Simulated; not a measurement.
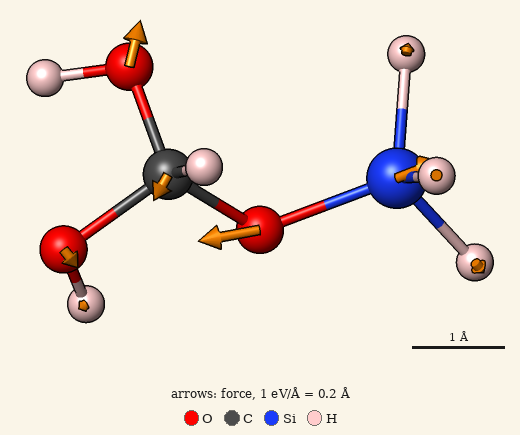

Starting geometry of CH$_{6}$O$_{3}$Si (coarse preliminary run) with the computed forces as orange arrows. A ball-and-stick model, seen face on.

The start comes from a force field.

Theory: RKS PBE-D4/def2-SVP. (force threshold 0.03 eV/Å; at most 200 steps)

What follows when this structure is relaxed?

It isn't relaxed: the largest force vector, on an O atom, is 3.53 eV/Å. The final displacements have little in common with the starting forces (cosine between the two patterns 0.05). Over 11 accepted moves (13 points after the start) the energy falls by 0.505 eV. The largest force component goes from 2.6 to 0.0073 eV/Å. The line search rejected the trial steps at points 7, 12 of the run, counted from 0. The largest move after the best rigid fit is that of an H atom, 0.84 Å. By element the largest moves are H 0.84 Å, O 0.56 Å, C 0.26 Å, Si 0.13 Å. Near-neighbour distances that change, for instance: O–Si 1.605 → 1.700 Å, C–O 1.335 → 1.391 Å, H–Si 1.450 → 1.499 Å, H–Si 1.543 → 1.503 Å. Bond angles that change, for instance: C–O–H 99.2° → 105.6°, O–C–H 111.8° → 105.9°, O–C–O 104.5° → 109.5°. Among other motions, groups turn about C–O by about 40°, C–O by about 35°, C–O by about 30°.

Cost: the run behind this (11 atoms in its input) needed 16 s on 4 threads of Arm Neoverse V1. The command was `dft run in.yaml --threads 4 --pin off --events-out ev --progress --plain --max-ram 10444MiB`. The host was shared, so the time is rough. The program was a development build.
